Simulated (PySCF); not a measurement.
**Run report: TlCl (charge +1), single-point calculation**

- system: TlCl, charge +1, multiplicity 2
- method: SVWN5/def2-TZVPP, UKS, core potentials def2-svp (PySCF 2.14.0)

The geometry is that of the parent species in another charge or spin state.

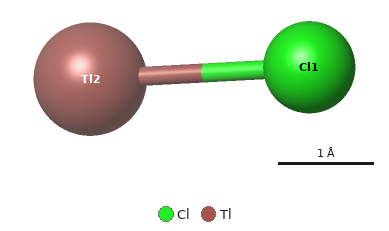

*The structure (ball-and-stick view, seen at a tilt; atoms are numbered from 1 in the order of the input). Sticks mark near contacts.*

Bond lengths as drawn: Cl–Tl 2.48 Å.

The input (input.py):
```python
from pyscf import gto, dft

mol = gto.Mole()
mol.atom = 'start.xyz'
mol.basis = 'def2-tzvpp'
mol.spin = 1
mol.max_memory = 1860
mol.ecp = {'Tl': 'def2-svp'}
mol.verbose = 3
mol.charge = 1
mol.build()

calc0 = dft.UKS(mol)
calc0.xc = 'svwn'
calc0.grids.level = 5
calc0.conv_tol = 1e-10
calc0.kernel()
if not calc0.converged:
    calc0 = calc0.newton().run(calc0.mo_coeff, calc0.mo_occ)

energy = calc0.e_tot
print('Final energy', energy)
```

File start.xyz:
```
2

Cl     0.000000     0.000000     0.000000
Tl     0.000000     0.000000     2.484826
```

Run on 1 thread of Arm Neoverse V1, 24 GiB of memory available, shared host.

Command:
```bash
OMP_NUM_THREADS=1 python input.py
```

Log:
```
WARN: HOMO -0.582613971353354 >= LUMO -0.582613971353354

converged SCF energy = -630.726111000545  <S^2> = 0.75180131  2S+1 = 2.0018005
Final energy -630.7261110005454
```

Summary:

| quantity | value |
| --- | --- |
| outcome | converged |
| total energy | −630.726111 hartree |
| basis functions | 92 |
| ⟨S²⟩ | 0.752 |
| wall time | 9.9 s |
| peak memory | 0.3 GiB |

Remarks:

Further notes kept with the run: dipole of an ion depends on the origin.
